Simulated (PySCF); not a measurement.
# Run report: SiH$_{2}$Cl$_{2}$O, geometry relaxation (part 1 of 2)

The run: geometry relaxation of SiH$_{2}$Cl$_{2}$O. Method and program: RKS PBE0-D4/def2-TZVP, density fitting (PySCF 2.14.0).

The geometry is a transition state displaced along its imaginary mode. The reaction was set up to form O2–H3 and to break Si1–O2 and Si1–H3 (atoms counted from 1 in the order of the input); sticks are drawn by distance alone.

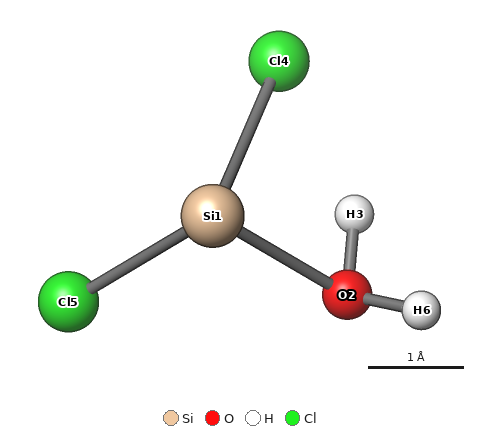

The structure as given in the input (ball-and-stick view, seen at a tilt; atoms are numbered from 1 in the order of the input).

The input
```python
import json, numpy as np
from pyscf import gto, scf, dft, mp, cc
EV, BOHR = 27.211386245988, 0.529177210903
mol = gto.M(atom="""
Si 1.068925 0.524866 0.064471
O -0.200934 -0.880423 -0.324552
H -0.828810 -0.172210 -0.441052
Cl -1.045997 1.603617 -0.230172
Cl 0.993257 0.223417 2.119730
H 0.013559 -1.299267 -1.188525
""", basis="def2-tzvp", charge=0, spin=0, max_memory=7225, verbose=0)
def mean_field(mol, dm=None):
    mf = dft.RKS(mol, xc="pbe0").density_fit()
    mf.conv_tol = 1e-9; mf.grids.level = 4
    mf.kernel(dm0=dm)
    if not mf.converged: mf = mf.newton().run(mf.mo_coeff, mf.mo_occ)
    assert mf.converged
    return mf
def d4(mol):
    from pyscf.dispersion.dftd4 import DFTD4Dispersion
    real = gto.M(atom=[(mol.atom_pure_symbol(i), mol.atom_coord(i)) for i in range(6)], unit='B', charge=mol.charge, spin=None, basis='def2-svp', verbose=0)
    r = DFTD4Dispersion(real, xc="pbe0", atm=True).get_dispersion(grad=True); return r["energy"], r["gradient"]
def energy_and_gradient(mol, dm=None):
    mf = mean_field(mol, dm); e, g = d4(mol)
    return mf, (mf.e_tot + e) * EV, (mf.nuc_grad_method().kernel()[:6] + g) * EV / BOHR
out = {}
# rational-function steps on a BFGS-updated Hessian; the first Hessian (eV/A^2) comes from GFN2-xTB
H = np.load("h0.npy"); x = mol.atom_coords(unit="A").ravel(); dm = old = None; trust = 0.2; steps = []
for it in range(90):
    mol.set_geom_(x.reshape(-1, 3), unit="A"); mf, e, g = energy_and_gradient(mol, dm); g = g.ravel(); dm = mf.make_rdm1()
    print(f"relax step {it + 1}: E = {e:.6f} eV, largest force component {abs(g).max():.4f} eV/A", flush=True); steps.append([e, x.reshape(-1, 3).tolist(), (-g).reshape(-1, 3).tolist()])
    if abs(g).max() < 0.008: out['converged'] = True; break
    if old is not None:
        s, z = x - old[0], g - old[1]
        if s @ z > 1e-8: H = H + np.outer(z, z) / (s @ z) - np.outer(H @ s, H @ s) / (s @ H @ s)
        trust = max(0.03, trust / 2) if e > old[2] + 1e-4 else min(0.35, trust * 1.3)
    w, V = np.linalg.eigh(H); w = np.maximum(abs(w), 0.08); f = V.T @ g; M = np.diag(np.append(w, 0.0)); M[-1, :-1] = M[:-1, -1] = f
    dx = V @ (-f / (w - np.linalg.eigvalsh(M)[0])); big = np.linalg.norm(dx.reshape(-1, 3), axis=1).max(); dx *= min(1, trust / big)
    old = (x, g, e); x = x + dx
out.update(energy=e, forces=steps[-1][2], positions=steps[-1][1], steps=steps)
out['s2'] = mf.spin_square()[0]; out['nelec'] = mol.nelec
print(f"Total energy {out['energy']:.6f} eV, <S^2> {out['s2']:.4f}")
json.dump(out, open("out.json", "w"), default=float)
```

Run on 4 threads of Oxide Virtual Turin-like, 27 GiB of memory available, shared host.

Launch command:
```bash
OMP_NUM_THREADS=4 python run.py
```

Log
```
relax step 1: E = -34992.637891 eV, largest force component 2.8929 eV/A
relax step 2: E = -34992.982741 eV, largest force component 0.9370 eV/A
relax step 3: E = -34993.012522 eV, largest force component 1.7570 eV/A
relax step 4: E = -34992.986489 eV, largest force component 1.0418 eV/A
relax step 5: E = -34993.071255 eV, largest force component 1.0644 eV/A
relax step 6: E = -34993.089250 eV, largest force component 0.6812 eV/A
relax step 7: E = -34993.106782 eV, largest force component 0.6571 eV/A
relax step 8: E = -34993.117494 eV, largest force component 0.3793 eV/A
relax step 9: E = -34993.122381 eV, largest force component 0.3080 eV/A
relax step 10: E = -34993.125069 eV, largest force component 0.1558 eV/A
relax step 11: E = -34993.126803 eV, largest force component 0.0799 eV/A
relax step 12: E = -34993.128633 eV, largest force component 0.1216 eV/A
relax step 13: E = -34993.130485 eV, largest force component 0.2533 eV/A
relax step 14: E = -34993.133199 eV, largest force component 0.0845 eV/A
relax step 15: E = -34993.136175 eV, largest force component 0.1554 eV/A
relax step 16: E = -34993.136068 eV, largest force component 0.3204 eV/A
relax step 17: E = -34993.140942 eV, largest force component 0.1390 eV/A
relax step 18: E = -34993.142031 eV, largest force component 0.1057 eV/A
relax step 19: E = -34993.143301 eV, largest force component 0.4441 eV/A
relax step 20: E = -34993.145013 eV, largest force component 0.2081 eV/A
relax step 21: E = -34993.151485 eV, largest force component 0.1549 eV/A
relax step 22: E = -34993.148921 eV, largest force component 0.6990 eV/A
relax step 23: E = -34993.158096 eV, largest force component 0.1305 eV/A
relax step 24: E = -34993.161774 eV, largest force component 0.2965 eV/A
relax step 25: E = -34993.164200 eV, largest force component 0.7206 eV/A
relax step 26: E = -34993.173637 eV, largest force component 0.1268 eV/A
relax step 27: E = -34993.170847 eV, largest force component 0.2737 eV/A
relax step 28: E = -34993.176918 eV, largest force component 0.5512 eV/A
relax step 29: E = -34993.170330 eV, largest force component 0.6584 eV/A
relax step 30: E = -34993.181566 eV, largest force component 0.3268 eV/A
relax step 31: E = -34993.180412 eV, largest force component 0.5225 eV/A
relax step 32: E = -34993.186103 eV, largest force component 0.2090 eV/A
relax step 33: E = -34993.187574 eV, largest force component 0.0580 eV/A
relax step 34: E = -34993.191142 eV, largest force component 0.1473 eV/A
relax step 35: E = -34993.193332 eV, largest force component 0.2156 eV/A
relax step 36: E = -34993.195060 eV, largest force component 0.0654 eV/A
relax step 37: E = -34993.195652 eV, largest force component 0.0736 eV/A
relax step 38: E = -34993.195915 eV, largest force component 0.0752 eV/A
relax step 39: E = -34993.196104 eV, largest force component 0.0288 eV/A
relax step 40: E = -34993.196221 eV, largest force component 0.0360 eV/A
relax step 41: E = -34993.196310 eV, largest force component 0.0334 eV/A
relax step 42: E = -34993.196393 eV, largest force component 0.0138 eV/A
relax step 43: E = -34993.196423 eV, largest force component 0.0066 eV/A
```

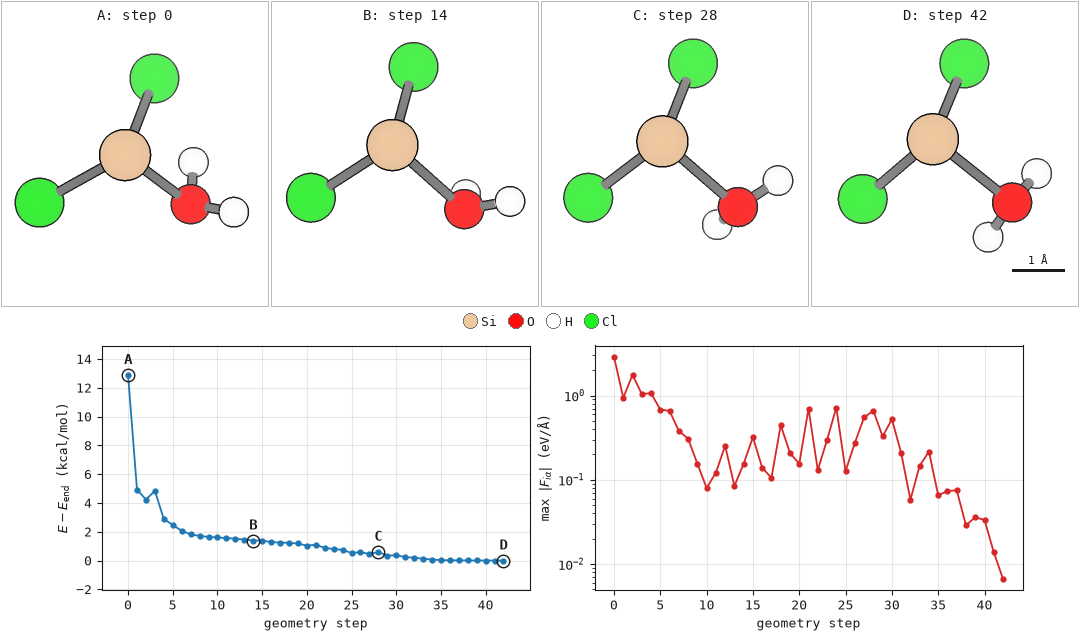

Frames of the relaxation (ball-and-stick view, seen at a tilt) above the curves, on which the letters mark them (the first geometry is step 0 here and step 1 in the log).

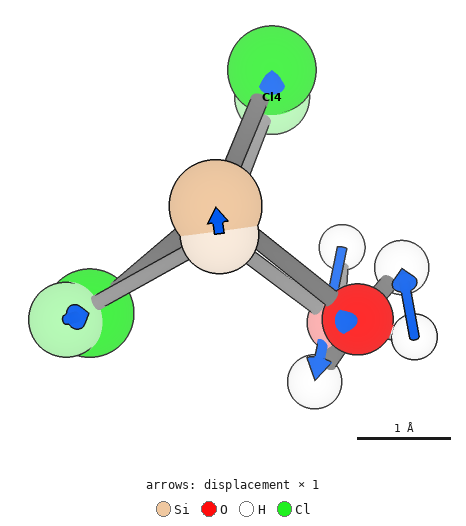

Start (faint) and end (solid) with the displacements as blue arrows, at true length (ball-and-stick view, seen at a tilt). The two geometries are laid on each other by the best rigid fit. The largest move after the best rigid fit is that of H3, 1.52 Å. Largest moves by element: H 1.52 Å, Cl 0.46 Å, O 0.44 Å, Si 0.31 Å. Distances before and after: Si1–Cl4 2.392 → 2.143 Å, Si1–O2 1.934 → 2.093 Å, Si1–Cl5 2.079 → 2.144 Å, O2–H3 0.954 → 0.970 Å. Among the angles that change: Si1–O2–H3 85.3° → 104.0°, O2–Si1–Cl4 73.9° → 87.6°, O2–Si1–Cl5 94.0° → 87.4°. Over 42 geometry steps the energy falls by 12.9 kcal/mol. The largest force component goes from 2.9 to 0.0066 eV/Å. (Atoms are counted from 1 in the order of the input.)

```
Total energy -34993.196423 eV, <S^2> 0.0000
```

Trajectory as extended XYZ (Å, eV, eV/Å), 34 of the 43 frames kept, from step=1 to step=43
```
6
Properties=species:S:1:pos:R:3:forces:R:3 step=1 energy=-34992.63789
Si    1.0689    0.5249    0.0645   -0.3386   0.7918   0.0963
O    -0.2009   -0.8804   -0.3246    2.2581  -2.8929  -0.5308
H    -0.8288   -0.1722   -0.4411   -2.3546   1.1563  -0.5542
Cl   -1.0460    1.6036   -0.2302    0.7499   0.5863   0.1898
Cl    0.9933    0.2234    2.1197    0.0183   0.0184   0.0661
H     0.0136   -1.2993   -1.1885   -0.3331   0.3401   0.7329
6
Properties=species:S:1:pos:R:3:forces:R:3 step=2 energy=-34992.98274
Si    1.0030    0.6524    0.0559    0.6498  -0.1628   0.2578
O    -0.1918   -0.9176   -0.3470    0.4830  -0.7005  -0.2726
H    -0.9580   -0.3235   -0.4617   -0.4804  -0.2267  -0.1452
Cl   -0.8690    1.6576   -0.1709   -0.5095   0.9370   0.0596
Cl    0.9811    0.2443    2.1277   -0.0178   0.0764  -0.1175
H     0.0347   -1.3133   -1.2039   -0.1251   0.0768   0.2183
6
Properties=species:S:1:pos:R:3:forces:R:3 step=4 energy=-34992.98649
Si    1.1485    0.5467    0.1330   -0.7263   0.5671  -0.5282
O    -0.3592   -1.0292   -0.3695    0.7060  -0.1114   0.4921
H    -1.0181   -0.3739   -0.5657   -1.0418   0.7933   0.0620
Cl   -0.5862    1.9627   -0.1275    0.6904  -0.6233  -0.0568
Cl    0.9598    0.2833    2.1576    0.0209  -0.1815   0.5215
H    -0.1444   -1.3885   -1.2260    0.3510  -0.4440  -0.4910
6
Properties=species:S:1:pos:R:3:forces:R:3 step=5 energy=-34993.07126
Si    1.0488    0.6830    0.1277    0.4057  -0.4172   0.1379
O    -0.2838   -1.0067   -0.3689    1.0644  -0.5178  -0.2504
H    -1.0195   -0.4397   -0.5729   -0.9317   0.4155  -0.2042
Cl   -0.6628    1.8822   -0.1601   -0.3695   0.3113  -0.0372
Cl    0.9061    0.2796    2.1875   -0.0244   0.0372  -0.0882
H     0.0119   -1.3967   -1.2117   -0.1445   0.1707   0.4419
6
Properties=species:S:1:pos:R:3:forces:R:3 step=6 energy=-34993.08925
Si    1.0876    0.5703    0.1296   -0.0755   0.0534   0.2659
O    -0.2877   -0.9258   -0.3306   -0.3820   0.0453  -0.6812
H    -1.0752   -0.3855   -0.5774    0.4967  -0.4278   0.1640
Cl   -0.5328    1.9560   -0.3211    0.1860  -0.2002   0.1643
Cl    0.8317    0.2311    2.2172   -0.0450   0.1555  -0.4076
H    -0.0226   -1.4453   -1.1162   -0.1801   0.3736   0.4945
6
Properties=species:S:1:pos:R:3:forces:R:3 step=7 energy=-34993.10678
Si    1.0990    0.5720    0.0663    0.0122   0.0892  -0.0103
O    -0.2767   -0.9456   -0.3642   -0.6571   0.5489   0.4124
H    -1.1000   -0.4198   -0.4829    0.4615  -0.3694   0.1009
Cl   -0.5750    1.9100   -0.1616   -0.0014   0.0624  -0.1032
Cl    0.9461    0.2689    2.1339    0.0456  -0.0924   0.0858
H    -0.0918   -1.3862   -1.1906    0.1393  -0.2386  -0.4858
6
Properties=species:S:1:pos:R:3:forces:R:3 step=9 energy=-34993.12238
Si    1.1195    0.5569    0.0657    0.0530  -0.0305   0.0058
O    -0.3117   -0.9332   -0.3582   -0.1235  -0.0425  -0.3080
H    -1.1410   -0.4306   -0.4355    0.0913  -0.0842   0.0653
Cl   -0.4732    1.9755   -0.1851   -0.0086   0.0055   0.0114
Cl    0.9627    0.1801    2.1288   -0.0151   0.0291  -0.0127
H    -0.1535   -1.3505   -1.2200    0.0029   0.1224   0.2380
6
Properties=species:S:1:pos:R:3:forces:R:3 step=10 energy=-34993.12507
Si    1.1278    0.5436    0.0876   -0.0331  -0.0071   0.0543
O    -0.3071   -0.9404   -0.3702   -0.0987   0.0854  -0.0112
H    -1.1434   -0.4461   -0.4326    0.1558  -0.1306  -0.0140
Cl   -0.4448    1.9776   -0.2120    0.0220  -0.0094  -0.0100
Cl    0.8989    0.1985    2.1519    0.0066   0.0089  -0.0462
H    -0.1286   -1.3370   -1.2326   -0.0526   0.0525   0.0269
6
Properties=species:S:1:pos:R:3:forces:R:3 step=11 energy=-34993.12680
Si    1.1340    0.5362    0.1036   -0.0417  -0.0069   0.0242
O    -0.3071   -0.9549   -0.3618    0.0581   0.0377   0.0799
H    -1.1437   -0.4721   -0.4315   -0.0337   0.0029   0.0065
Cl   -0.4108    1.9816   -0.2637    0.0194  -0.0124  -0.0130
Cl    0.8510    0.2399    2.1666    0.0014  -0.0029  -0.0216
H    -0.1207   -1.3391   -1.2254   -0.0037  -0.0186  -0.0761
6
Properties=species:S:1:pos:R:3:forces:R:3 step=12 energy=-34993.12863
Si    1.1507    0.5037    0.1290   -0.1188   0.0669   0.0218
O    -0.3038   -0.9593   -0.3653   -0.0159   0.0410   0.0008
H    -1.1590   -0.5008   -0.3868    0.0810  -0.0318   0.0039
Cl   -0.3298    2.0028   -0.3279    0.0984  -0.1216   0.0401
Cl    0.7779    0.2409    2.1867   -0.0126   0.0172  -0.0832
H    -0.1360   -1.3014   -1.2526   -0.0323   0.0285   0.0161
```

The PBE0-D4/def2-TZVP run behind this (6 atoms in its input) took 5.7 min on 4 threads of virtual AMD Turin. The machine was shared with other jobs, which can slow a run.
